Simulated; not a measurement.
# AlBClH4S (charge +1): molecular dynamics

The plan is to follow the molecule's vibrations and see whether its bonds hold. The start is relaxed first. Runs: 120 steps of 4 fs under a Langevin thermostat at 50 K; 150 steps of 0.5 fs at constant energy, with velocities drawn for 300 K. SMILES of the start: [BH2][Al]([SH2+])[Cl].

Method: RKS PBE/6-31G*.

## 1. The structure to begin with

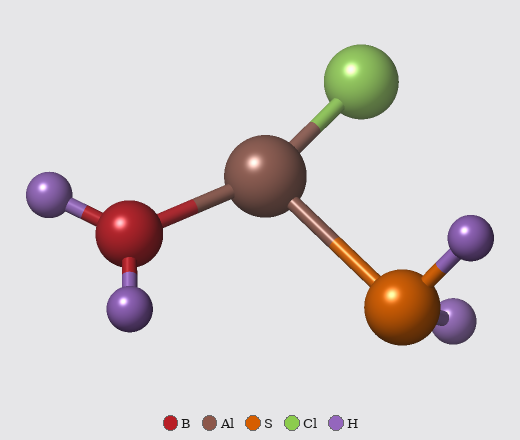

Start, viewed from a chosen angle; boron red, aluminium brown, sulfur orange, chlorine green, hydrogen purple.

Coordinates:

```xyz
8

B    -0.8684    1.7957   -0.2034
Al   -0.3557   -0.0966   -0.8151
S     1.0246   -1.0017    1.2128
Cl   -0.2380   -1.7120   -1.9945
H    -1.5120    2.5189   -0.8669
H    -0.5173    2.1921    0.8453
H     2.0448   -1.5059    0.5120
H     0.4220   -2.1906    1.3098
```

## 2. Relaxing the start

The input, input.yaml:

```yaml
crystal:
  periodic: [false, false, false]
  atoms:
    - { symbol: B, position_ang: [-0.86839, 1.79571, -0.20336] }
    - { symbol: Al, position_ang: [-0.35566, -0.09658, -0.81505] }
    - { symbol: S, position_ang: [1.02461, -1.00168, 1.21279] }
    - { symbol: Cl, position_ang: [-0.23804, -1.71195, -1.99451] }
    - { symbol: H, position_ang: [-1.51199, 2.51892, -0.86692] }
    - { symbol: H, position_ang: [-0.51728, 2.19208, 0.84526] }
    - { symbol: H, position_ang: [2.04477, -1.50595, 0.51197] }
    - { symbol: H, position_ang: [0.42198, -2.19056, 1.30983] }
total_charge: 1
basis:
  gaussian: { orbitals: "6-31G*" }
hamiltonian:
  xc: pbe
relax:
  f_tol: 0.02
  max_steps: 40
scf:
  lower_state_search: "off"
output:
  orbitals: {}
```

Run with:

```bash
$ dft run input.yaml --threads 1 --pin off --max-ram 2048MiB --backend cpu --events-out ev --progress --plain --runs-dir out
```

What it wrote (excerpt; [...] marks lines left out):

```text
Warning: RAYON_NUM_THREADS=1 ignored (pool sized by the plan → 1); use --threads N
[...]
Functional definition: PBE
[...]
966 factors; their error is unknown
[...]
mean field -30673.37669548 eV, -1127.2258023976 hartree, gradient 9.6e-7 eV, S^2 0.000000; 0 other end points of the search recorded, 0 dependent functions left out
[...]
reference -30673.37673390 eV, -1127.2258038092 hartree; 27, 27 occupied and 53, 53 virtual orbitals, 966 factors
relax step   1: F+E_penalty+E_count = -30673.37669548 eV  Δ(F+E_penalty+E_count) = +0.000e0 eV  max|allowed force component| = 1.137e0 eV/Å  Δτ_max = 0.0000 Å  (17 SCF iters, accepted)
[...]
relax step   3: F+E_penalty+E_count = -30673.60484080 eV  Δ(F+E_penalty+E_count) = -2.357e-2 eV  max|allowed force component| = 1.988e-1 eV/Å  Δτ_max = 0.1021 Å  (17 SCF iters, accepted)
[...]
relax step   5: F+E_penalty+E_count = -30673.62315510 eV  Δ(F+E_penalty+E_count) = -3.563e-3 eV  max|allowed force component| = 2.012e-1 eV/Å  Δτ_max = 0.0565 Å  (18 SCF iters, accepted)
[...]
relax step   7: F+E_penalty+E_count = -30673.62697769 eV  Δ(F+E_penalty+E_count) = -3.823e-3 eV  max|allowed force component| = 3.463e-2 eV/Å  Δτ_max = 0.0177 Å  (19 SCF iters, accepted)
[...]
relax step   8: F+E_penalty+E_count = -30673.62770813 eV  Δ(F+E_penalty+E_count) = -7.304e-4 eV  max|allowed force component| = 2.296e-2 eV/Å  Δτ_max = 0.0268 Å  (19 SCF iters, accepted)
[...]
relax step   9: F+E_penalty+E_count = -30673.62778066 eV  Δ(F+E_penalty+E_count) = -7.253e-5 eV  max|allowed force component| = 1.118e-2 eV/Å  Δτ_max = 0.0087 Å  (19 SCF iters, accepted)
Total energy: -30673.62781986 eV, -1127.2350310481 hartree
Atom 0 at    -0.919257     1.912667    -0.204520 Å, force    -0.001216    -0.004719    -0.009894 eV/Å
Atom 1 at    -0.232876    -0.098276    -0.575639 Å, force     0.002132     0.003454     0.011182 eV/Å
Atom 2 at     1.116677    -1.155023     1.273868 Å, force    -0.002513     0.004229    -0.002858 eV/Å
Atom 3 at    -0.322562    -1.552560    -2.059964 Å, force     0.000051    -0.004103    -0.006811 eV/Å
Atom 4 at    -1.592466     2.424375    -1.054011 Å, force    -0.000272     0.000262     0.004056 eV/Å
Atom 5 at    -0.623488     2.468636     0.815022 Å, force     0.001453     0.004075     0.003970 eV/Å
Atom 6 at     2.118486    -1.652550     0.493489 Å, force     0.002585    -0.000607    -0.000706 eV/Å
Atom 7 at     0.455486    -2.347279     1.311764 Å, force    -0.002220    -0.002592     0.001061 eV/Å
Dipole moment:     0.223098     0.201320     0.653389 e Å
Checks for a lower state left out: stability, starts, cluster_reference, orbital_swaps, neighbouring_geometries, increment
```

Run time: 19 s. Hardware: 1 thread of an Arm CPU, shared host; peak memory 0.13 GiB.

Step by step:

```tsv
step	energy from step 1 (eV)	largest force component (eV/Å)
1	0.0000	1.1374
2	-0.2046	0.5845
3	-0.2281	0.1988
4	-0.2429	0.2217
5	-0.2465	0.2012
6x	-0.2465	0.1519
7	-0.2503	0.0346
8	-0.2510	0.0230
9	-0.2511	0.0112
```

Step 1 is the start. 1 step was tried and not accepted (marked x).

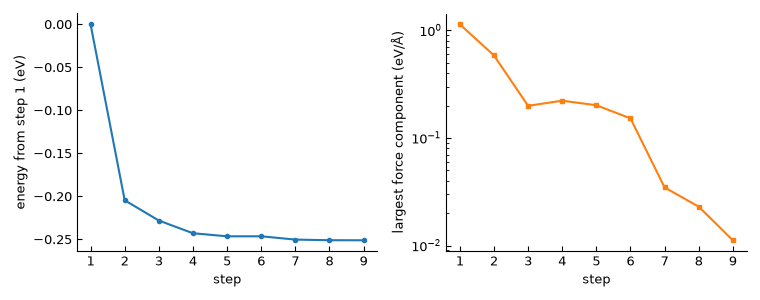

Energy and largest force along the relaxation.

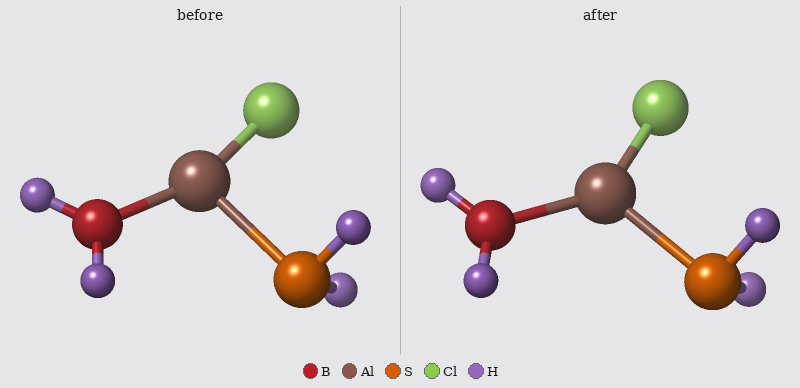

Before and after, at one scale.

After: Bond lengths: B1–Al2 2.157 Å, Al2–S3 2.522 Å, Al2–Cl4 2.080 Å, B1–H5 1.199 Å, B1–H6 1.198 Å, S3–H7 1.364 Å, S3–H8 1.364 Å. Angles: B1–Al2–S3 115.8°, B1–Al2–Cl4 139.5°, S3–Al2–Cl4 104.7°, Al2–B1–H5 117.1°, Al2–B1–H6 120.0°, H5–B1–H6 122.9°, Al2–S3–H7 97.3°, Al2–S3–H8 97.3°, H7–S3–H8 93.0°.

## 3. Run 1

120 steps of 4 fs under a Langevin thermostat at 50 K, from the relaxed start.

The input, input.yaml:

```yaml
crystal:
  periodic: [false, false, false]
  atoms:
    - { symbol: B, position_ang: [-0.919257, 1.912667, -0.20452] }
    - { symbol: Al, position_ang: [-0.232876, -0.098276, -0.575639] }
    - { symbol: S, position_ang: [1.116677, -1.155023, 1.273868] }
    - { symbol: Cl, position_ang: [-0.322562, -1.55256, -2.059964] }
    - { symbol: H, position_ang: [-1.592466, 2.424375, -1.054011] }
    - { symbol: H, position_ang: [-0.623488, 2.468636, 0.815022] }
    - { symbol: H, position_ang: [2.118486, -1.65255, 0.493489] }
    - { symbol: H, position_ang: [0.455486, -2.347279, 1.311764] }
total_charge: 1
basis:
  gaussian: { orbitals: "6-31G*" }
hamiltonian:
  xc: pbe
md:
  timestep: 4.0
  n_steps: 120
  ensemble: nvt_langevin
  temperature: 50.0
  initial_velocities: maxwell_boltzmann
  seed: 650015
  friction: 0.001
scf:
  lower_state_search: "off"
```

Run with:

```bash
$ dft run input.yaml --threads 1 --pin off --max-ram 2048MiB --backend cpu --events-out ev --progress --plain --runs-dir out
```

What it wrote (excerpt; [...] marks lines left out):

```text
Warning: RAYON_NUM_THREADS=1 ignored (pool sized by the plan → 1); use --threads N
[...]
[... 1 set-up line as earlier in the session ...]
[...]
966 factors; their error is unknown
[...]
mean field -30673.62778518 eV, -1127.2350297736 hartree, gradient 1.1e-6 eV, S^2 0.000000; 0 other end points of the search recorded, 0 dependent functions left out
[...]
reference -30673.62782425 eV, -1127.2350312094 hartree; 27, 27 occupied and 53, 53 virtual orbitals, 966 factors
md step     0: t =     0.00 fs  T =    43.7 K  F+E_penalty+E_count = -30673.62778518 eV  E_kin = 0.045241 eV  (17 SCF iters)
[...]
md step    15: t =    60.00 fs  T = 42604.0 K  F+E_penalty+E_count = -30669.21176105 eV  E_kin = 44.055978 eV  (30 SCF iters)
[...]
md step    30: t =   120.00 fs  T = 71633.3 K  F+E_penalty+E_count = -30663.14254189 eV  E_kin = 74.074580 eV  (30 SCF iters)
[...]
md step    45: t =   180.00 fs  T = 1053541.2 K  F+E_penalty+E_count = -30658.00422752 eV  E_kin = 1089.445862 eV  (131 SCF iters)
[...]
md step    58: t =   232.00 fs  T = 949034.4 K  F+E_penalty+E_count = -30658.21236895 eV  E_kin = 981.377444 eV  (119 SCF iters)
md step    59: t =   236.00 fs  T = 941961.4 K  F+E_penalty+E_count = -30658.15874533 eV  E_kin = 974.063424 eV  (45 SCF iters)
```

## 4. More of the same log: dynamics from the start

The log, continued (excerpt; [...] marks lines left out):

```text
md step    60: t =   240.00 fs  T = 934032.2 K  F+E_penalty+E_count = -30658.14133187 eV  E_kin = 965.864035 eV  (33 SCF iters)
[...]
md step    75: t =   300.00 fs  T = 828269.9 K  F+E_penalty+E_count = -30658.10618904 eV  E_kin = 856.497331 eV  (45 SCF iters)
[...]
md step    90: t =   360.00 fs  T = 734213.9 K  F+E_penalty+E_count = -30658.30966853 eV  E_kin = 759.235950 eV  (43 SCF iters)
[...]
md step   105: t =   420.00 fs  T = 651268.6 K  F+E_penalty+E_count = -30658.15237903 eV  E_kin = 673.463857 eV  (35 SCF iters)
[...]
md step   119: t =   476.00 fs  T = 582393.3 K  F+E_penalty+E_count = -30658.19447528 eV  E_kin = 602.241305 eV  (43 SCF iters)
[...]
md step   120: t =   480.00 fs  T = 577475.5 K  F+E_penalty+E_count = -30658.14962298 eV  E_kin = 597.155843 eV  (43 SCF iters)
Total energy: -30658.14972002 eV, -1126.6662213706 hartree
Atom 0 at    67.839517   -99.113276    52.722333 Å, force     0.000072    -0.000102     0.000058 eV/Å
Atom 1 at    -2.605437    -0.609638     1.021215 Å, force     0.591354     0.139272     0.216118 eV/Å
Atom 2 at    -4.500246     0.308164     0.358844 Å, force    -0.079287    -0.153329     1.516853 eV/Å
Atom 3 at    -0.963346    -0.100799     2.319239 Å, force    -0.584530    -0.148534    -0.405360 eV/Å
Atom 4 at  -132.211355    16.085425  -203.782617 Å, force    -0.000005     0.000002    -0.000008 eV/Å
Atom 5 at  -597.347043  1088.178099  -378.770405 Å, force    -0.000000     0.000000    -0.000000 eV/Å
Atom 6 at   267.087851   -95.603506  -182.504200 Å, force     0.000005    -0.000001    -0.000005 eV/Å
Atom 7 at    -4.780489     0.260646     1.769365 Å, force     0.072392     0.162691    -1.327656 eV/Å
Dipole moment:    -0.424686    17.615184   -20.049145 e Å
Checks for a lower state left out: stability, starts, cluster_reference, orbital_swaps, neighbouring_geometries, increment
```

It took 4.2 min on 1 thread of an Arm CPU, shared host; peak memory 0.26 GiB.

## 5. The trajectory

The trajectory, every 7 steps (energies from step 0):

```tsv
time (fs)	T (K)	potential energy change (meV/atom)
0.0	44	0.0
28.0	360	24.2
56.0	42926	571.6
84.0	40509	582.7
112.0	44955	943.4
140.0	1142180	1864.2
168.0	1079384	1958.3
196.0	1020057	1939.5
224.0	963877	1929.1
252.0	911588	1937.1
280.0	862406	1930.1
308.0	815348	1935.1
336.0	770474	1919.5
364.0	728343	1922.9
392.0	688583	1930.6
420.0	651269	1934.4
448.0	616137	1931.5
476.0	582393	1929.2
480.0	577475	1934.8
```

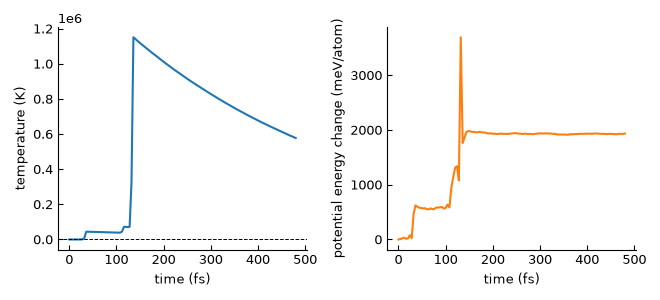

Time series of the run, each on its own scale. The dashed line is the set temperature.

Bonds that form or break, judged by distance (formed within 1.15 times the sum of covalent radii and held on average over 12 fs, broken when stretched by half; pairs already stretched at the start don't count as bonds):

```tsv
time (fs)	bond	event
36.0	S3–H7	breaks
116.0	B1–H5	breaks
136.0	B1–H6	breaks
140.0	B1–Al2	breaks
```

On run 1: The temperature runs away to 1151185 K: the integration has become unstable, and nothing after that is physical.

(Continued in part 2 of 2.)
